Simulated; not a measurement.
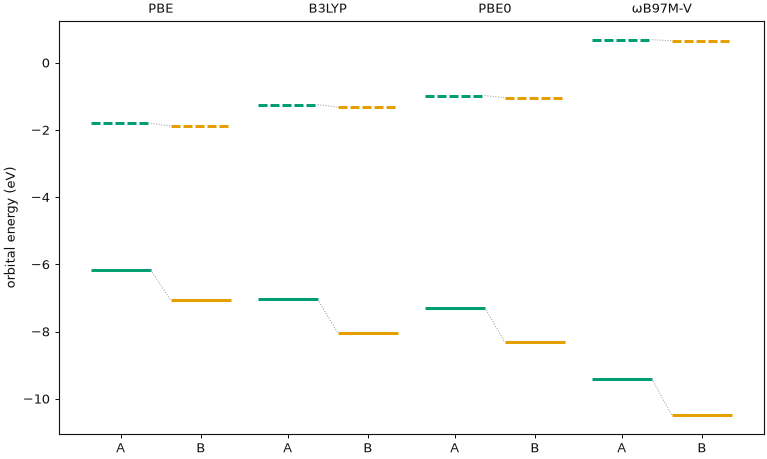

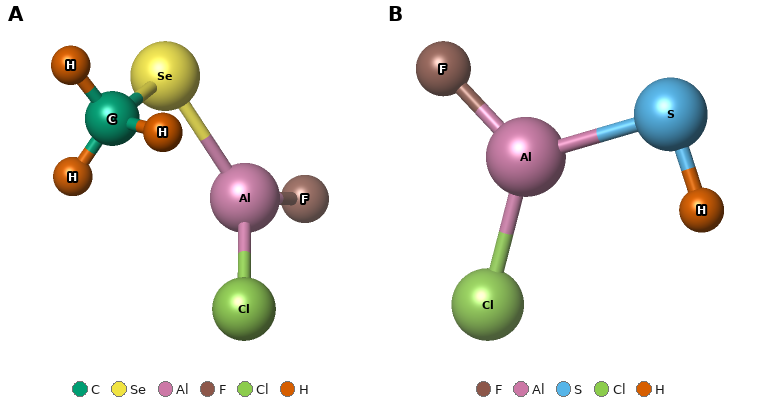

One change: A, CH₃AlClFSe (SMILES C[Se][Al]([F])[Cl]), becomes B, AlHSClF (SMILES [F][Al]([SH])[Cl]). CH₃Se (bound through Se) on Al is replaced by SH. HOMO (solid) and LUMO (dashed) computed in def2-TZVPP at PBE0-D4/def2-TZVP geometries, both minima by their frequencies, gas phase. Empty levels above zero depend strongly on the basis.

> What does the change do to HOMO and LUMO?

PBE: the HOMO falls by 0.91 eV, the LUMO falls by 0.08 eV, and the separation goes from 4.36 to 5.19 eV. B3LYP: the HOMO falls by 0.99 eV, the LUMO falls by 0.08 eV, and the separation goes from 5.80 to 6.71 eV. PBE0: the HOMO falls by 1.03 eV, the LUMO falls by 0.06 eV, and the separation goes from 6.31 to 7.27 eV. ωB97M-V: the HOMO falls by 1.08 eV, the LUMO falls by 0.03 eV, and the separation goes from 10.09 to 11.14 eV.

> Do the functionals agree on the effect?

They agree on the direction for both levels; the HOMO shift lies between −1.08 and −0.91 eV and the LUMO shift between −0.08 and −0.03 eV, while the separations themselves differ by up to 6.0 eV between functionals.

Note: one conformer of each flexible molecule.
